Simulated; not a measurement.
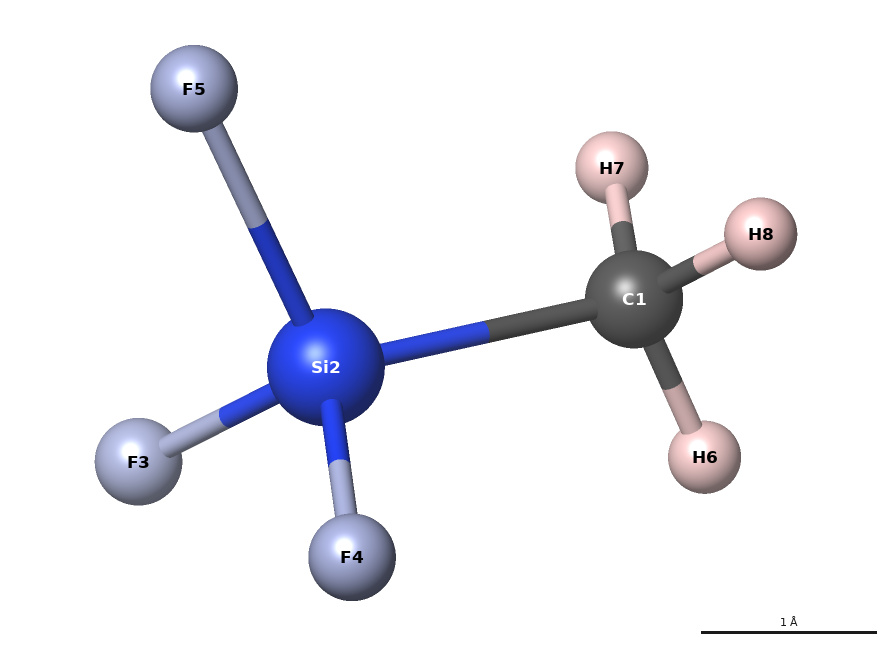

The picture comes from a calculation with the program.

The atoms are numbered. Geometry: moved along internal coordinates away from the minimum.

List the bonds and their lengths.

```csv
bond,length (Å),order
C1–Si2,2.022,single
C1–H6,1.092,single
C1–H7,1.092,single
C1–H8,1.092,single
Si2–F3,1.579,single
Si2–F4,1.579,single
Si2–F5,1.954,single
```

Cost: the PBE-D4/def2-TZVPP run behind this (8 atoms in its input) took 1.6 s of wall time on 4 threads (processor not recorded). The program was a development build.
